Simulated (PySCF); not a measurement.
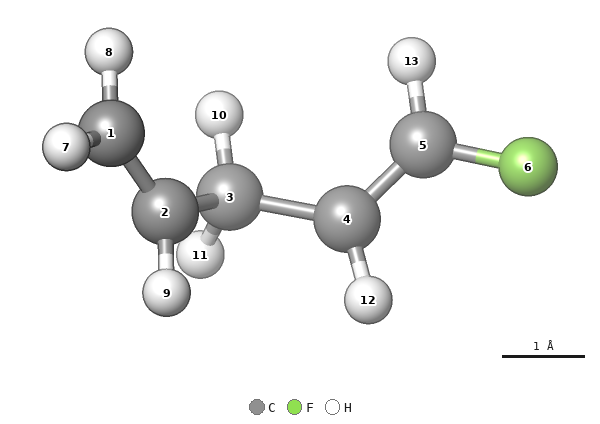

Fig. 1: The structure (ball-and-stick view, seen at a tilt; atoms are numbered from 1 in the order of the input). Bond lengths as drawn: C–C 1.32 to 1.50 Å, C–F 1.35 Å and C–H 1.08 to 1.09 Å.

**Run report: C$_{5}$H$_{7}$F, NMR shielding calculation**

The run: NMR shielding calculation of C$_{5}$H$_{7}$F. Method and program: GIAO wB97X-D/pcSseg-1 NMR shielding, non-relativistic, gas phase (PySCF 2.14.0).

The geometry comes from this level: GFN2-xTB. Figures and captions count atoms from 1; the log counts them from 0 in places.

## Input
```
{"job": {"kind": "nmr", "xc": "wB97X-D", "basis": "pcSseg-1", "pop": true}, "charge": 0, "multiplicity": 1}
C      2.127153     0.374282     0.454050
C      1.243890     0.087719    -0.482199
C      0.036683    -0.778625    -0.266419
C     -1.210781     0.019873    -0.478922
C     -2.083878     0.264486     0.477055
F     -3.190567     0.999180     0.258869
H      2.976628     1.007113     0.261563
H      2.040597    -0.015316     1.455412
H      1.349002     0.493106    -1.479962
H      0.048552    -1.196254     0.740821
H      0.056192    -1.599923    -0.989888
H     -1.370644     0.429347    -1.465762
H     -2.027216    -0.084502     1.497654
```

The first line tells a small driver script what to run in PySCF; the rest is the geometry in Å.

Machine: 1 CPU thread, shared host.

Run as:
```bash
OMP_NUM_THREADS=1 python <driver script> task.json out
```

## What the program printed
```
coarse grid: 10856 points
cycle   1  E = -294.3090462050  dE =  8.682e-01  |g| = 4.880e-01  |ddm| = 3.090e+00
cycle   2  E = -294.3189866886  dE = -9.940e-03  |g| = 5.029e-01  |ddm| = 5.948e-01
cycle   3  E = -294.3568149817  dE = -3.783e-02  |g| = 4.860e-02  |ddm| = 2.884e-01
cycle   4  E = -294.3572280812  dE = -4.131e-04  |g| = 1.961e-02  |ddm| = 4.510e-02
cycle   5  E = -294.3573153997  dE = -8.732e-05  |g| = 6.620e-03  |ddm| = 2.133e-02
cycle   6  E = -294.3573251277  dE = -9.728e-06  |g| = 1.590e-03  |ddm| = 5.928e-03
final grid: 105248 points
cycle   7  E = -294.4031465880  dE = -1.416e-04  |g| = 6.415e-03  |ddm| = 3.898e-02
cycle   8  E = -294.4031466245  dE = -3.654e-08  |g| = 6.881e-03  |ddm| = 1.064e-02
cycle   9  E = -294.4031540661  dE = -7.442e-06  |g| = 5.445e-04  |ddm| = 4.372e-03
cycle  10  E = -294.4031541401  dE = -7.404e-08  |g| = 2.618e-04  |ddm| = 1.110e-03
cycle  11  E = -294.4031541569  dE = -1.676e-08  |g| = 5.291e-05  |ddm| = 2.561e-04
cycle  12  E = -294.4031541577  dE = -7.932e-10  |g| = 2.224e-05  |ddm| = 8.351e-05
```

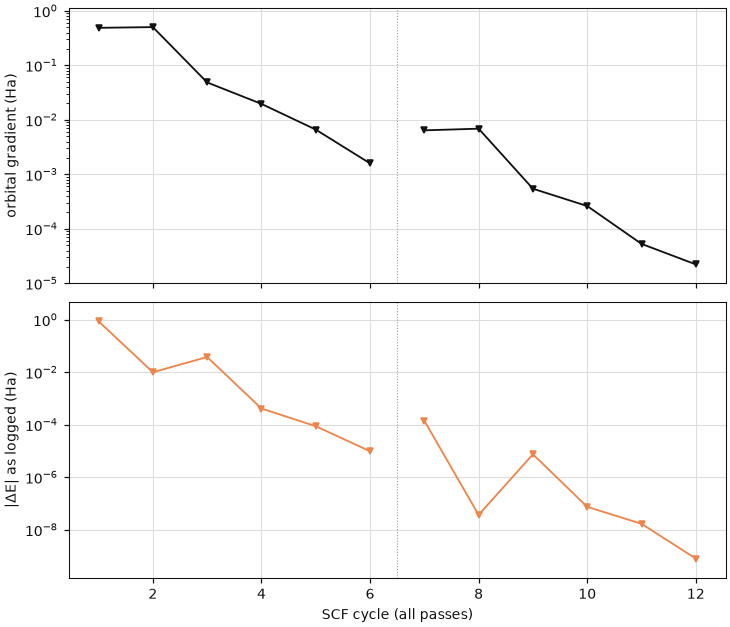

Fig. 2: Convergence of the self-consistent field: orbital gradient and size of the energy change against the SCF cycle. The dotted line marks the change from a coarse to the final integration grid. The first 6 cycles use a coarse grid, the final grid takes over at cycle 7, and the field converges after 12 cycles in all.

```
converged SCF energy = -294.4031541577

GIAO shielding tensors (ppm)
atom      isotropic    diamagn.    paramagn.     s11        s22        s33       span
  0 C       64.772     254.058    -189.286    -48.436     84.385    158.367    206.803
  1 C       40.444     258.090    -217.646    -86.481     50.275    157.537    244.018
  2 C      150.617     246.051     -95.435    136.779    148.637    166.434     29.655
  3 C       69.069     258.662    -189.592    -35.405     88.643    153.970    189.376
  4 C       27.374     251.833    -224.459    -67.268     72.194     77.197    144.465
  5 F      304.317     470.311    -165.994    219.233    309.388    384.332    165.099
  6 H       26.551      29.338      -2.787     23.856     25.526     30.271      6.415
  7 H       26.429      31.898      -5.469     23.158     25.886     30.243      7.085
  8 H       25.676      31.806      -6.130     23.484     25.116     28.427      4.943
  9 H       29.424      32.642      -3.218     26.356     29.574     32.341      5.984
 10 H       28.919      29.824      -0.905     25.199     27.403     34.154      8.955
 11 H       26.137      31.255      -5.118     24.084     25.452     28.877      4.793
 12 H       24.973      30.992      -6.019     22.420     24.137     28.362      5.943
```

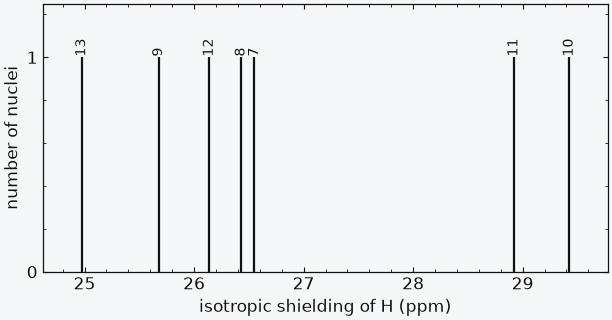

Fig. 3: Isotropic shieldings of the hydrogen nuclei in this fixed geometry, labelled by atom number; shielding grows to the right, so chemical shift grows to the left. The least shielded is H13 (25.0 ppm), the most shielded H10 (29.4 ppm).

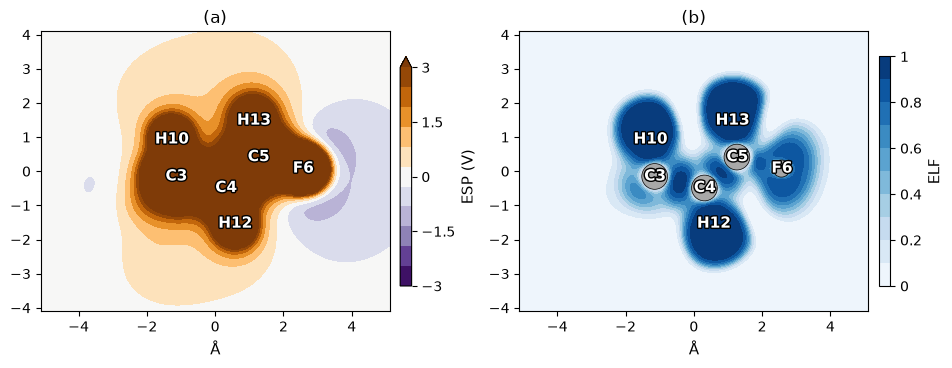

Fig. 4: (a) electrostatic potential; (b) ELF on the plane of atoms C4, C3 and H10. Grey discs, where drawn, cover atomic cores. Atoms in the plane: C, F and H. C–C (1.32 Å): the ELF peaks at about 0.90 between the atoms; a multiple bond by its length, whose ELF region spreads away from the axis. C–F (1.35 Å): the ELF peaks at about 0.85 between the atoms (a shared but strongly polarised pair). C–C (1.50 Å): the ELF peaks at about 0.95 between the atoms (a covalent bond).

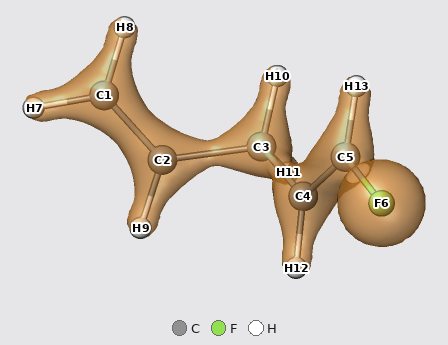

Fig. 5: Isosurface of the total electron density at 1.5 e/Å³ (orange), seen at a tilt. At this value the surface is in one piece. On the grid the lowest density along these lines, outside the cores, is 2.4 e/Å³ (C–C, 1.32 Å), 1.7 e/Å³ (C–F, 1.35 Å), 1.9 e/Å³ (C–H, 1.08 Å) and 1.7 e/Å³ (C–C, 1.50 Å).

## Key numbers

| quantity | value |
| --- | --- |
| outcome | converged |
| total energy | −294.403154 hartree |
| HOMO | −9.15 eV |
| LUMO | 1.85 eV |
| dipole moment | 1.61 D |
| isotropic shielding, C | 27.4 to 150.6 ppm |
| isotropic shielding, F | 304.3 ppm |
| isotropic shielding, H | 25.0 to 29.4 ppm |
| wall time | 19 s |
| peak memory | 0.66 GiB |

## Remarks

Settings chosen away from the usual ones: wB97X-D/pcSseg-1.

Hardware used: one thread of Arm Neoverse V1. The machine was shared with other jobs.
